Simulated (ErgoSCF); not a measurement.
# Two attempts at InClF (SMILES [F][In][Cl])

Aim: the energy of InClF at USVWN5/STO-3G.

The results are computed with ErgoSCF 3.8.

1 further run of the same task is left out (set aside as unsound or not needed).

## 1. The system as given

InClF has 3 atoms, charge 0, and is taken as a doublet. As SMILES, `[F][In][Cl]`. The shape comes from GFN2-xTB, which is rough for such elements, and wasn't checked as a minimum.

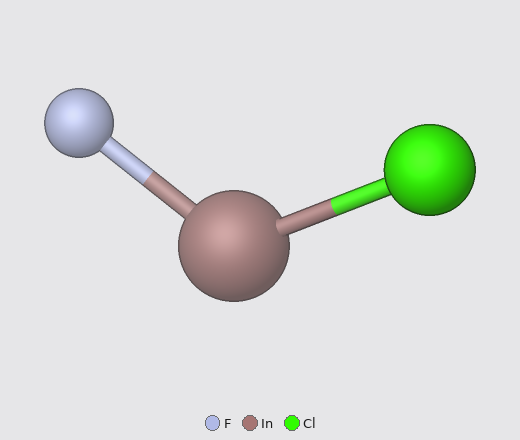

Viewed from a chosen angle; fluorine light blue, indium brown, chlorine green.

## 2. First attempt

Contents of run.inp:

```
set_nthreads("env")
molecule_inline
F   -0.24757302   3.59282290   0.23808659
In  -1.28456023  -0.08443296  -0.70732449
Cl   1.53213325  -3.50838993   0.46925679
EOF
spin_polarization = 1
basis = "STO-3G"
scf.use_diagonalization = 1
XC.type = "LMG"
tmpdir = "."
scf.output_mulliken_pop = 1
scf.max_number_of_iterations = 3
run "SVWN5"
```

The basis set STO-3G is read from a file made from the Basis Set Exchange's data (not shown).

The run is started by

```sh
$ ergo < run.inp
```

The log of the run:

```text
INMA ERGO version 3.8
INMA F (charge=9.0) -0.247573 3.592823 0.238087
INMA In (charge=49.0) -1.284560 -0.084433 -0.707324
INMA Cl (charge=17.0) 1.532133 -3.508390 0.469257
INMA  spin_polarization := 1
INMA  basis := STO-3G
INMA Basis really set to STO-3G
INMA  use_diagonalization := 1
INMA  type := LMG
INMA  output_mulliken_pop := 1
INMA  max_number_of_iterations := 3
INMA running SVWN5
INDF      This is a DFT calculation of type: SVWN5
INMA Running SVWN5
INSC SCF_general constructor, number of basis functions: 41
INSC Min internuclear distance:      3.93591 a.u.  =      2.08279 Angstrom
INSC Max internuclear distance:      7.32448 a.u.  =      3.87595 Angstrom
INSC Euclidean norm of overlap matrix =          1.71999076691  (acc 1.49e-08)
INSC Euclidean norm of invCholFactor after truncation =          1.69138581132
INSC Beginning of SCF cycle 1
INDF Grid for charge 9: 45 radial points, 4770 total, r=4.249713
INDF Grid for charge 49: 62 radial points, 10804 total, r=8.582125
INDF Grid for charge 17: 51 radial points, 6390 total, r=6.970375
INDF Generating LMG grid Radint = 5e-09 AngInt: [ 6 29 ]
INDF Grid pruned from 21964 to 21940 grid points.
INDF Electrons:  74.9990696  -1e-05:  U-xc energy -168.786313 (serial)
INSC nuclearEnergy, energy_2el, energy = 314.529996, 2456.633667, -6466.799639
INSC Energy   1 =      -6466.79963918693
INSC maxabs FDS-SDF (alpha) is      285
INSC maxabs FDS-SDF (beta ) is      278
INDE E_HOMO =         -0.16851137896
INDE E_LUMO =         -0.01880782757
INDE E_HOMO =         -0.20901744545
INDE E_LUMO =         -0.16532613139
INSC <S2>_exact =   0.750, <S2> =          0.75004835441
INSC Beginning of SCF cycle 2
INDF Electrons:  74.9988627  -2e-05:  U-xc energy -186.198666 (serial)
INSC nuclearEnergy, energy_2el, energy = 314.529996, 2744.705050, -6223.037424
INSC Energy   2 =      -6223.03742434254
INSC maxabs FDS-SDF (alpha) is    0.943
INSC maxabs FDS-SDF (beta ) is    0.742
INSC using DIIS to get combined Fock matrix, number of iters used for DIIS:  2
INDE E_HOMO =          0.49293141988
INDE E_LUMO =          0.51081232655
INDE E_HOMO =          0.48629088941
INDE E_LUMO =          0.49401043172
INSC <S2>_exact =   0.750, <S2> =          0.75224265434
INSC Beginning of SCF cycle 3
INDF Electrons:  74.9988380  -2e-05:  U-xc energy -183.367346 (serial)
INSC nuclearEnergy, energy_2el, energy = 314.529996, 2575.047939, -6223.572052
INSC Energy   3 =      -6223.57205219780  ( diff     -0.534627855261533 )
INSC maxabs FDS-SDF (alpha) is    0.203
INSC maxabs FDS-SDF (beta ) is    0.204
TISC Main SCF loop took      0.54 usr cpu s       0.00 sys cpu s       0.55 wall s
INSC SCF: dipole_moment_x [atomic units] =      -2.19951594
INSC SCF: dipole_moment_y [atomic units] =      -3.78430232
INSC SCF: dipole_moment_z [atomic units] =      -1.58873022
INSC Sum of Mulliken charges (electrons):      75.0000000
INSC Mulliken charge of atom 0 =      -1.0022408
INSC Mulliken charge of atom 1 =       1.5347569
INSC Mulliken charge of atom 2 =      -0.5325161
INSC Sum of Mulliken atomic charges:       0.0000000
INSC Mulliken spin density of atom 0 =      -0.0000373
INSC Mulliken spin density of atom 1 =       1.0038251
INSC Mulliken spin density of atom 2 =      -0.0037877
INSC Sum of Mulliken atomic spin densities:       1.0000000
```

Standard output:

```text
Inline main molecule with 3 atoms.
```

Run time: 0.94 s. Hardware: 1 thread of AMD EPYC 9R45 (Zen 5), shared host; peak memory 0.27 GiB.

## 3. Diagnosis

The run stopped without converging.

What is wrong: the iteration cap is too low for convergence. To mend it: raise the iteration cap from 3.

## 4. The mended input

Contents of run.inp:

```
set_nthreads(1)
molecule_inline
F   -0.24757302   3.59282290   0.23808659
In  -1.28456023  -0.08443296  -0.70732449
Cl   1.53213325  -3.50838993   0.46925679
EOF
scf.use_diagonalization = 1
XC.type = "LMG"
spin_polarization = 1
basis = "STO-3G"
scf.output_mulliken_pop = 1
scf.max_number_of_iterations = 100
tmpdir = "."
run "SVWN5"
```

The basis set STO-3G is read from a file made from the Basis Set Exchange's data (not shown).

The run is started by

```sh
$ ergo run.inp
```

The log of the run:

```text
[...]
INSC SCF_general constructor, number of basis functions: 41
[...]
INSC Energy   1 =      -6466.79963918693
[...]
INDE E_LUMO =         -0.05552892536
[...]
INSC Energy  29 =      -6230.67292827949  ( diff     -0.000000000010914 )
[...]
RESC CONVERGED after  29 iterations.
RESC FINAL ENERGY:      -6230.67292827949
RESC FINAL <S2> =          0.75159507661
[...]
INSC SCF: dipole_moment_x [atomic units] =      -0.76080920
INSC SCF: dipole_moment_y [atomic units] =       0.80708423
INSC SCF: dipole_moment_z [atomic units] =      -0.33001729
[...]
```

Run time: 6 s. Hardware: 1 thread of AMD EPYC 9R45 (Zen 5), shared host; peak memory 0.27 GiB.

## 5. Results

At USVWN5/STO-3G:

| quantity | value |
| --- | --- |
| total energy | -6230.67293 Eh |
| dipole moment | 2.94 D |
| ⟨S²⟩ | 0.752 |

**Reading.** Relativity is left out although the molecule holds a heavy atom.
